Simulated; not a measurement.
**Run report: Sn3Ge4Si, geometry relaxation (part 1 of 2)**

Sn3Ge4Si (8 atoms in the cell), computed with DFT PBE, scalar-relativistic, plane waves, PAW, no spin polarisation.

The structure was made by a generator, so it may or may not be a known phase. Figures and captions count atoms from 1; the log counts them from 0 in places.

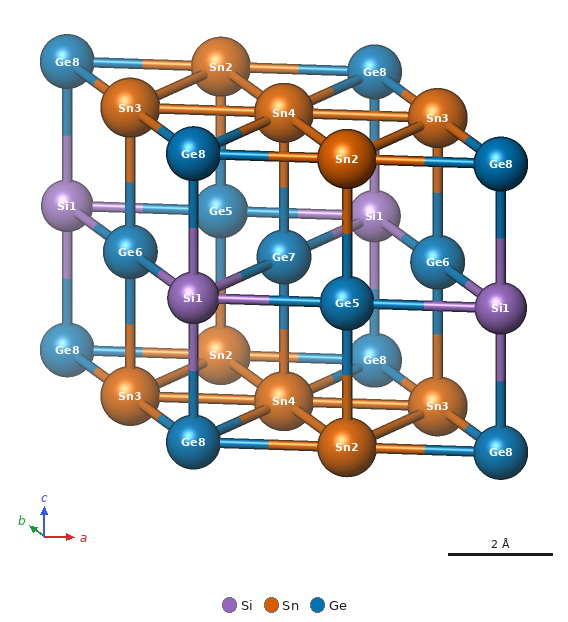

*The starting structure (ball-and-stick view of the cell of the calculation, seen slightly off an axis; atoms are numbered from 1 in the order of the input). An atom can appear more than once, as a periodic image.*

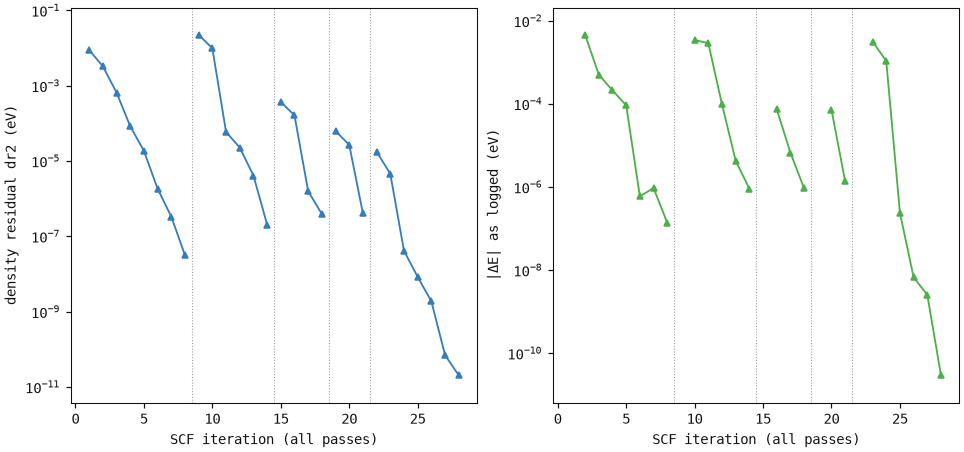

*Convergence of the self-consistent field: density residual dr2 and size of the energy change against the SCF iteration. The dotted lines part the SCF passes of the relaxation: geometry steps, rejected trials and re-solves on a re-selected basis.*

The 5 passes take 3 to 8 iterations each, 28 in all.

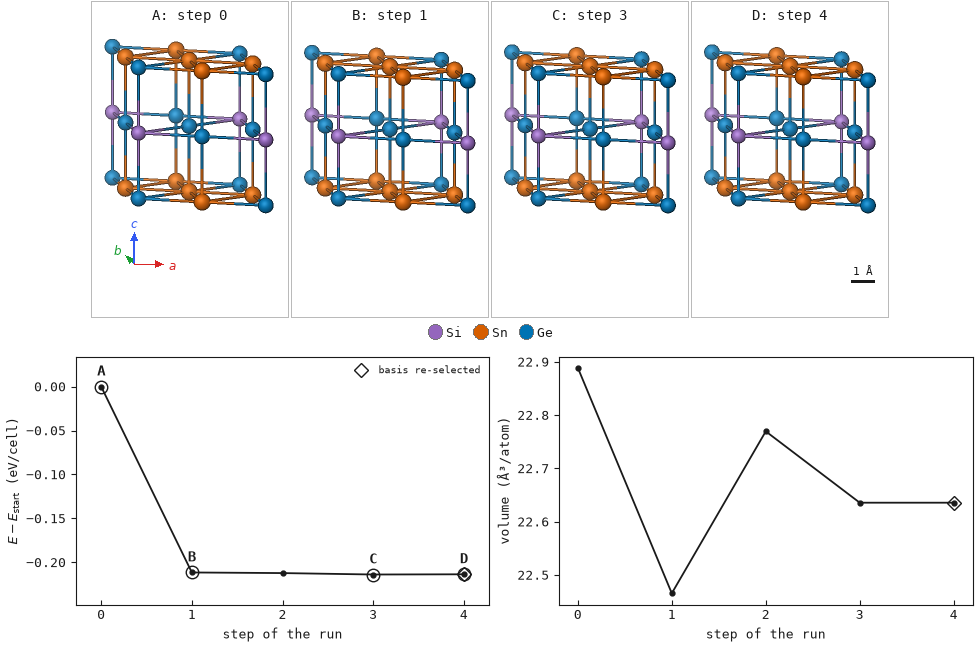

*Frames of the relaxation (ball-and-stick view of the cell of the calculation, seen slightly off an axis) above the curves, on which the letters mark them (the first geometry is step 0 here and step 1 in the log).*

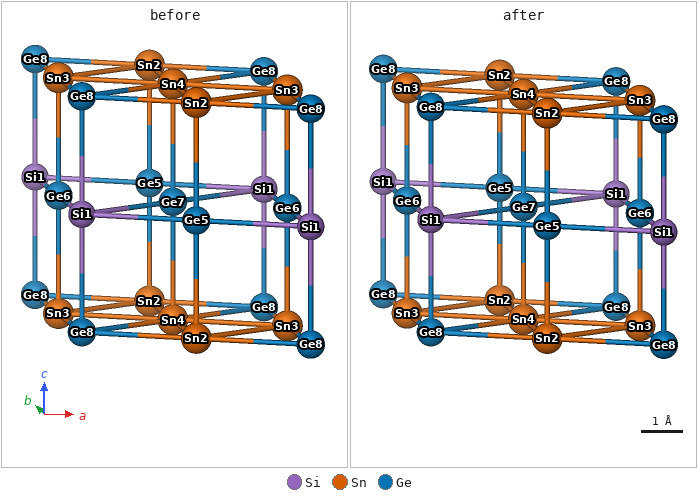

*Before (left) and after (right) the relaxation, at one scale (ball-and-stick view of the cell of the calculation, seen slightly off an axis).*

After 3 geometry steps the energy has fallen by 0.214 eV per cell of the calculation. All forces vanish by symmetry, so only the cell relaxes. The pressure goes from −0.45 to 0.00 GPa. The atoms keep their places relative to the cell (all moves are under 0.005 Å). Cell: a = b 5.982 → 6.087 Å (+1.7 %), c 5.908 → 5.644 Å (−4.5 %). Volume −1.1 %. Distances before and after: Si1–Ge8 2.954 → 2.822 Å, Sn2–Ge5 2.954 → 2.822 Å, Si1–Ge5 2.991 → 3.043 Å, Sn2–Sn3 2.991 → 3.043 Å. The space group stays P6/mmm (No. 191). A last SCF at the same geometry on a re-selected plane-wave basis shifts the energy by +0.2 meV per cell of the calculation. (Atoms are counted from 1 in the order of the input.)

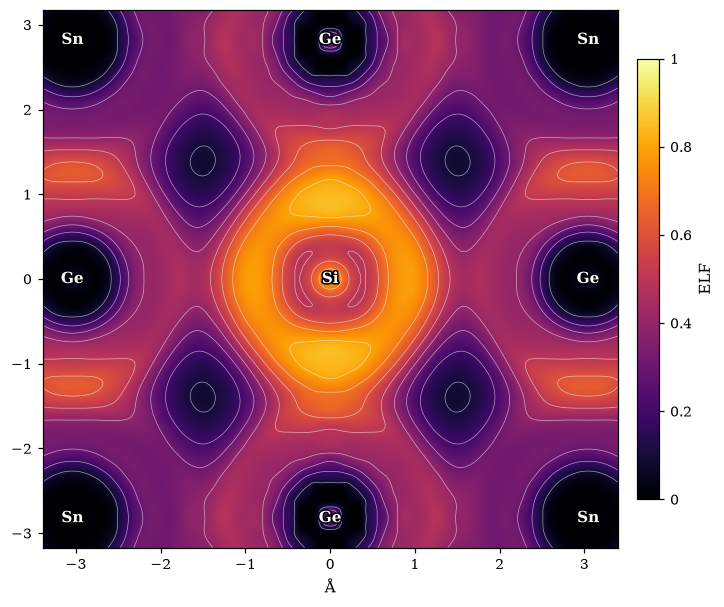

*ELF on the (100) plane of the conventional cell.*

The section cuts through Si, Sn and Ge sites. Si–Ge (2.82 Å): the ELF is about 0.70 at the midpoint. Sn–Ge (2.82 Å): the ELF peaks at about 0.65 between the atoms. Sn–Ge (3.04 Å): the ELF is about 0.40 at the midpoint (no shared electron pair). The fields are those of the smooth PAW valence density.

These pictures come from the run below.

**The input**
```yaml
crystal:
  lattice:
    - [5.982301476, 0.0, 0.0]
    - [-2.991150738, 5.1808250513, 0.0]
    - [0.0, 0.0, 5.908083679]
  atoms:
    - { symbol: Si, position: [0.0, 0.0, 0.5] }
    - { symbol: Sn, position: [0.5, 0.0, 0.0] }
    - { symbol: Sn, position: [0.0, 0.5, 0.0] }
    - { symbol: Sn, position: [0.5, 0.5, 0.0] }
    - { symbol: Ge, position: [0.5, 0.0, 0.5] }
    - { symbol: Ge, position: [0.0, 0.5, 0.5] }
    - { symbol: Ge, position: [0.5, 0.5, 0.5] }
    - { symbol: Ge, position: [0.0, 0.0, 0.0] }
basis:
  ecutwfc: 420
kpoints:
  mp_grid: { grid: [6, 6, 6] }
hamiltonian:
  xc: pbe
scf:
  occupations: { method: gaussian, width: 0.1 }
output:
  forces: true
  stress: true
  eigenvalues: true
  write_density: true
  write_potential: true
  elf: true
  volumetric_format: npy
relax:
  adjacent_minimum: "off"
  f_tol: 0.01
  max_steps: 80
  cell: { stress_tol: 0.05 }
```

Launch command:
```bash
dft run input.yaml --threads 1 --pin off --max-ram 2560MiB --backend cpu --events-out ev --progress --plain --runs-dir out
```

**Log**
```
Engine: dft, x86_64-unknown-linux-gnu
Pseudopotentials: kind: paw
Pseudopotential: Si, paw, valence charge 4, recommended cutoff 420 eV (normal), Si.paw
Pseudopotential: Sn, paw, valence charge 14, recommended cutoff 420 eV (normal), Sn.paw
Pseudopotential: Ge, paw, valence charge 14, recommended cutoff 420 eV (normal), Ge.paw
Functional definition: PBE
  parameter kappa = 0.804
  parameter beta = 0.06672455060314922
  exchange = pbe_x(kappa = kappa, mu = beta*pi^2/3)
  correlation = pbe_c(beta = beta)
Crystal: 8 atoms, lattice volume = 183.111 Å³
Basis set: ecut = 420 eV, 3523 PW (Γ), exchange–correlation on 80×80×80 points (8 copies of the dense FFT grid, shifted against one another)
Bands: 62, of which v1, the nominal top of the filled ones, is band 51 counted from 1 (50 counted from 0)
Symmetry: 24 space group operations
Space group: P6/mmm (ITA 191), of the structure as read, at distance tolerance 5.7e-5 Å
k-points: 28 of 216
Non-local potential: Si, projectors of the file, l = 0: 2, l = 1: 2, l = 2: 2
Non-local potential: Sn, projectors of the file, l = 0: 2, l = 1: 2, l = 2: 2, l = 3: 2
Non-local potential: Ge, projectors of the file, l = 0: 2, l = 1: 2, l = 2: 3, l = 3: 1
PAW form: soft (Blöchl's): semilocal exchange-correlation on the pseudo side does not see the compensation charge
PAW one-centre angular grid: Si, 110 points (default); XC on 64 Gauss nodes
PAW one-centre angular grid: Sn, 590 points (default); XC on 64 Gauss nodes
PAW one-centre angular grid: Ge, 590 points (default); XC on 64 Gauss nodes
Initial density: superposition of atomic densities (neutral atoms: chi_scale 0, normalization atom), corrected by the library's trained network
Initial wavefunctions: pseudopotential atomic-orbital guess
Functional: x = pbe(κ = 0.804, μ = 0.2195149727645171), c = pbe(β = 0.06672455060314922)
SCF iter   1: F=—  HF=-35885.749592 eV  |F-HF|=—  |Δ(HF+E_count)|=         —  Δρ=1.44e-3  dr2=8.83e-3  ethr=1.77e-3  ⟨swp⟩=7.0  Hψ=6817  notcnv=0  defer=9
preconditioner: auto → Kerker (q_TF=auto, 2.475 Å⁻¹)  [metal: Δε(μ)=0.055 eV  Ē_g=20.234 eV  σ=0.100 eV  W_gap=0.30  n_scr=58 (ndim 8)  ℏωp=27.7 eV  f_vac=0.000  D(μ)=3.69/eV (n_scr^D=20)]
SCF iter   2: F=—  HF=-35885.745007 eV  |F-HF|=—  |Δ(HF+E_count)|=   4.58e-3  Δρ=1.01e-3  dr2=3.26e-3  ethr=8.65e-6  ⟨swp⟩=2.0  Hψ=3351  notcnv=0  defer=10
SCF iter   3: F=—  HF=-35885.744503 eV  |F-HF|=—  |Δ(HF+E_count)|=   5.04e-4  Δρ=4.35e-4  dr2=6.56e-4  ethr=3.20e-6  ⟨swp⟩=2.0  Hψ=3024  notcnv=0  defer=10
SCF iter   4: F=—  HF=-35885.744293 eV  |F-HF|=—  |Δ(HF+E_count)|=   2.10e-4  Δρ=2.36e-4  dr2=8.35e-5  ethr=6.43e-7  ⟨swp⟩=2.0  Hψ=3046  notcnv=0  defer=10
SCF iter   5: F=—  HF=-35885.744201 eV  |F-HF|=—  |Δ(HF+E_count)|=   9.21e-5  Δρ=1.20e-4  dr2=1.85e-5  ethr=8.18e-8  ⟨swp⟩=2.0  Hψ=2432  notcnv=0  defer=10
SCF iter   6: F=—  HF=-35885.744200 eV  |F-HF|=—  |Δ(HF+E_count)|=   5.94e-7  Δρ=3.34e-5  dr2=1.83e-6  ethr=1.82e-8  ⟨swp⟩=2.0  Hψ=3050  notcnv=0  defer=10
SCF iter   7: F=—  HF=-35885.744199 eV  |F-HF|=—  |Δ(HF+E_count)|=   9.38e-7  Δρ=1.44e-5  dr2=3.32e-7  ethr=1.79e-9  ⟨swp⟩=2.0  Hψ=2914  notcnv=0  defer=10
SCF iter   8: F=-35885.744199 eV  HF=-35885.744199 eV  |F-HF|=5.49e-8  |Δ(HF+E_count)|=   1.37e-7  Δρ=4.83e-6  dr2=3.14e-8  ethr=9.80e-11  ⟨swp⟩=13.6  Hψ=12153  notcnv=0
SCF 1 converged in 8 iterations: F = -35885.744199 eV  dr2 = 3.14e-8
  greatest PAW one-centre occupation: 0.998 electrons in one spin orbital (limit 2), on the Ge atom at site 7 (counted from 0), in its partial waves of l = 2
relax step   1: F+E_penalty+E_count = -35885.74419892 eV  Δ(F+E_penalty+E_count) = +0.000e0 eV  max|allowed force component| = 2.538e-29 eV/Å  Δτ_max = 0.0000 Å  P = -0.453 GPa  Ω = 183.111 Å³  (8 SCF iters, dr2 threshold 1.00e-7 eV, accepted)
Crystal: 8 atoms, lattice volume = 179.725 Å³
Basis set: ecut = 420 eV, 3529 PW (Γ), exchange–correlation on 80×80×80 points (8 copies of the dense FFT grid, shifted against one another)
Initial density: handed on by an earlier stage of this run
Initial wavefunctions: those handed on with the density
iter 1 solved again at ethr=1.92e-5 eV; its pass at ethr=3.10e-3 eV (dr2=1.96e-2 eV) is discarded
SCF iter   1: F=—  HF=-35885.962125 eV  |F-HF|=—  |Δ(HF+E_count)|=         —  Δρ=2.94e-3  dr2=2.24e-2  ethr=1.92e-5  ⟨swp⟩=2.2  Hψ=8949  notcnv=0
preconditioner: auto → Kerker (q_TF=auto, 2.483 Å⁻¹)  [metal: Δε(μ)=0.045 eV  Ē_g=20.270 eV  σ=0.100 eV  W_gap=0.25  n_scr=46 (ndim 8)  ℏωp=28.0 eV  f_vac=0.000  D(μ)=2.14/eV (n_scr^D=8)]
SCF iter   2: F=—  HF=-35885.958675 eV  |F-HF|=—  |Δ(HF+E_count)|=   3.45e-3  Δρ=1.93e-3  dr2=9.83e-3  ethr=1.92e-5  ⟨swp⟩=1.0  Hψ=1736  notcnv=0
SCF iter   3: F=—  HF=-35885.955801 eV  |F-HF|=—  |Δ(HF+E_count)|=   2.87e-3  Δρ=2.43e-4  dr2=5.90e-5  ethr=9.64e-6  ⟨swp⟩=2.0  Hψ=2177  notcnv=0
SCF iter   4: F=—  HF=-35885.955703 eV  |F-HF|=—  |Δ(HF+E_count)|=   9.72e-5  Δρ=1.15e-4  dr2=2.27e-5  ethr=5.78e-8  ⟨swp⟩=2.0  Hψ=3159  notcnv=0
SCF iter   5: F=—  HF=-35885.955708 eV  |F-HF|=—  |Δ(HF+E_count)|=   4.25e-6  Δρ=4.64e-5  dr2=4.11e-6  ethr=2.23e-8  ⟨swp⟩=2.0  Hψ=3110  notcnv=0
SCF iter   6: F=-35885.955709 eV  HF=-35885.955709 eV  |F-HF|=3.38e-8  |Δ(HF+E_count)|=   9.04e-7  Δρ=1.10e-5  dr2=2.05e-7  ethr=7.84e-10  ⟨swp⟩=12.7  Hψ=13261  notcnv=0
SCF 2 converged in 6 iterations: F = -35885.955709 eV  dr2 = 2.05e-7
  Residual-converged pass: ⟨swp⟩=1.0  Hψ=1848  notcnv=0  max |occ|·‖R‖ = 7.1e-9 eV (tolerance 1.0e-8 eV)  dr2=2.05e-7  dr2_onsite=8.76e-8  max |Δocc| = 7.7e-11
  greatest PAW one-centre occupation: 0.998 electrons in one spin orbital (limit 2), on the Ge atom at site 5 (counted from 0), in its partial waves of l = 2
relax step   2: F+E_penalty+E_count = -35885.95570862 eV  Δ(F+E_penalty+E_count) = -2.115e-1 eV  max|allowed force component| = 5.049e-29 eV/Å  Δτ_max = 0.0000 Å  P = +0.498 GPa  Ω = 179.725 Å³  energy of the carried Pulay correction = +7.332e-4 eV  (6 SCF iters, dr2 threshold 8.00e-7 eV, accepted)
Crystal: 8 atoms, lattice volume = 182.156 Å³
Basis set: ecut = 420 eV, 3553 PW (Γ), exchange–correlation on 80×80×80 points (8 copies of the dense FFT grid, shifted against one another)
iter 1 solved again at ethr=3.19e-7 eV; its pass at ethr=3.10e-3 eV (dr2=3.25e-4 eV) is discarded
SCF iter   1: F=—  HF=-35885.956485 eV  |F-HF|=—  |Δ(HF+E_count)|=         —  Δρ=4.48e-4  dr2=3.69e-4  ethr=3.19e-7  ⟨swp⟩=2.6  Hψ=8841  notcnv=0
preconditioner: auto → Kerker (q_TF=auto, 2.477 Å⁻¹)  [metal: Δε(μ)=0.055 eV  Ē_g=20.224 eV  σ=0.100 eV  W_gap=0.29  n_scr=46 (ndim 8)  ℏωp=27.8 eV  f_vac=0.000  D(μ)=2.41/eV (n_scr^D=8)]
SCF iter   2: F=—  HF=-35885.956411 eV  |F-HF|=—  |Δ(HF+E_count)|=   7.37e-5  Δρ=2.96e-4  dr2=1.63e-4  ethr=3.19e-7  ⟨swp⟩=1.0  Hψ=1736  notcnv=0
SCF iter   3: F=—  HF=-35885.956405 eV  |F-HF|=—  |Δ(HF+E_count)|=   6.65e-6  Δρ=3.08e-5  dr2=1.57e-6  ethr=1.60e-7  ⟨swp⟩=2.0  Hψ=2160  notcnv=0
SCF iter   4: F=-35885.956405 eV  HF=-35885.956406 eV  |F-HF|=1.99e-7  |Δ(HF+E_count)|=   9.20e-7  Δρ=1.31e-5  dr2=3.90e-7  ethr=7.84e-10  ⟨swp⟩=12.9  Hψ=13894  notcnv=0
SCF 3 converged in 4 iterations: F = -35885.956405 eV  dr2 = 3.90e-7
  greatest PAW one-centre occupation: 0.998 electrons in one spin orbital (limit 2), on the Ge atom at site 6 (counted from 0), in its partial waves of l = 2
relax step   3: F+E_penalty+E_count = -35885.95640536 eV  Δ(F+E_penalty+E_count) = -6.967e-4 eV  max|allowed force component| = 2.998e-29 eV/Å  Δτ_max = 0.0000 Å  P = -0.364 GPa  Ω = 182.156 Å³  energy of the carried Pulay correction = +1.982e-4 eV  (4 SCF iters, dr2 threshold 8.00e-7 eV, accepted)
Crystal: 8 atoms, lattice volume = 181.085 Å³
iter 1 solved again at ethr=3.96e-8 eV; its pass at ethr=3.10e-3 eV (dr2=4.04e-5 eV) is discarded
```

The PBE cell relaxation behind this (8 atoms in its input) needed 73 s (wall time) on one thread of Intel Xeon Platinum 8488C (Sapphire Rapids), with a peak memory of 0.63 GiB. The host was shared with other jobs. The program was a development build.
